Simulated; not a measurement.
# Transmission over the surface Brillouin zone: Σ11(113) grain boundary in fcc Pt with Ti (substitutional)

Electrons pass Σ11(113) grain boundary in fcc Pt with Ti (substitutional) along the stacking direction (PBE). Each point is one wave vector in the plane, which is kept on the way through; one spin is counted, at the Fermi level. The mesh has 24 × 24 points. Spin–orbit coupling is left out. The cell repeats in the plane, so there is one such atom to every 13 Å².

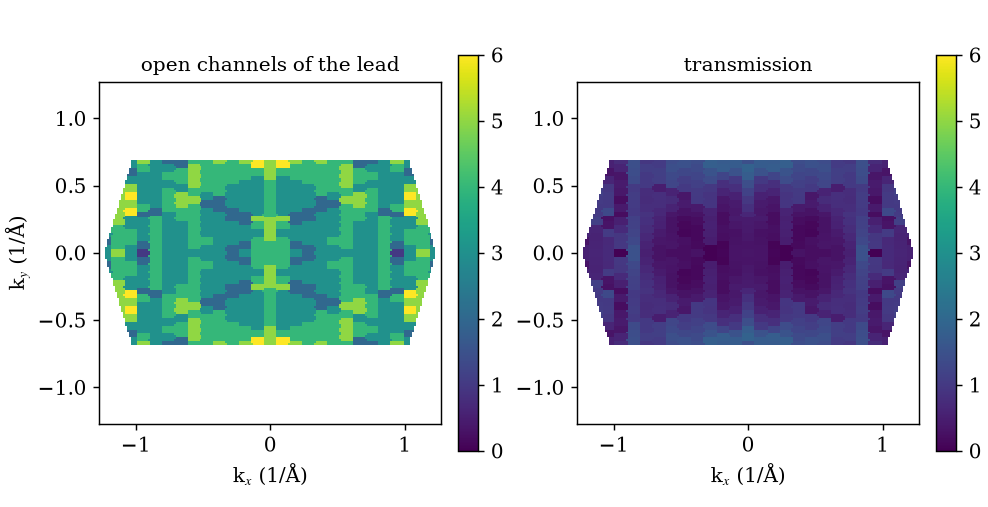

Averaged over the zone the lead offers 3.52 channels a cell and 0.74 passes, 21 %.

Values given without a source come from calculations.

Run time: 16 min on 4 threads of Arm Neoverse V2, shared host (SCF and transmission, PBE, TiPt37, 38 atoms, k-mesh 10×10×1, cutoff 420 eV).
